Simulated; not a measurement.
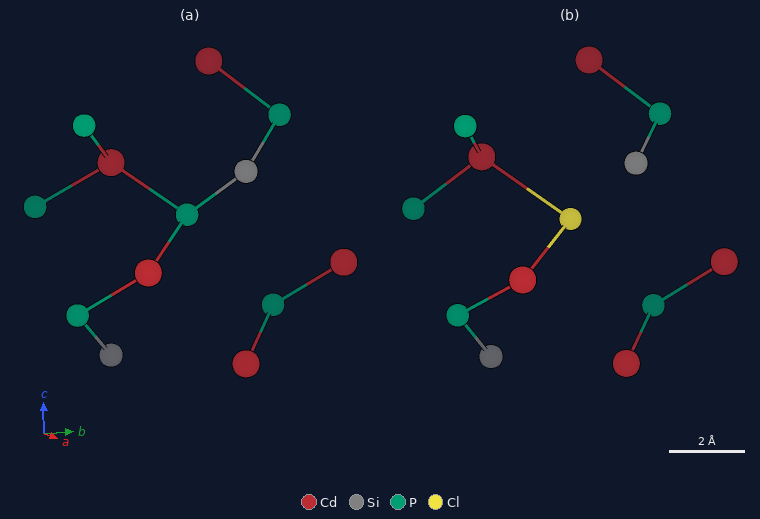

Left: perfect CdSiP2. Right: the same region with one point defect, after relaxing the atoms in a supercell of 64 sites. A ball-and-stick model of the atoms within 4.6 Å of one point, in a slice 3.4 Å thick across the line of sight, seen slightly off an axis.

Computed with DFT, PBEsol, PAW, plane waves. (plane-wave cutoff 420 eV; k-point mesh 1 × 1 × 1; mesh shifted by (0.25, 0.25, 0.25); no spin polarisation) Fermi-Dirac smearing of 0.01 eV. A uniform background neutralises the charged cell. The axes drawn are those of the host's conventional cell.

**Which defect is it?**

A phosphorus atom is replaced by chlorine.

The charge state of the cell is +2.

**How does the lattice respond?**

In the host the P atom has 2 Si at 2.25 Å, 2 Cd at 2.54 Å; the Cl atom ends with 1 Si at 2.24 Å. Of the host's atoms, a silicon atom moves furthest from its site, by 0.45 Å. The Cl atom itself moves 0.25 Å from where it was put.

Limits of the set-up: the cell is charged, on a uniform background, and energies carry no finite-size correction.

The PBEsol relaxation behind this (64 atoms in its input) took 8.2 s on one NVIDIA GB200 GPU, with 8 threads of Arm Neoverse V2. Command: `dft run in.yaml --threads 8 --pin off --max-ram 118750MiB --runs-dir r --events-out ev --progress --plain --backend cuda --devices 0, --max-vram 170GiB`. The machine was shared, so the time is rough. The program was a development build.
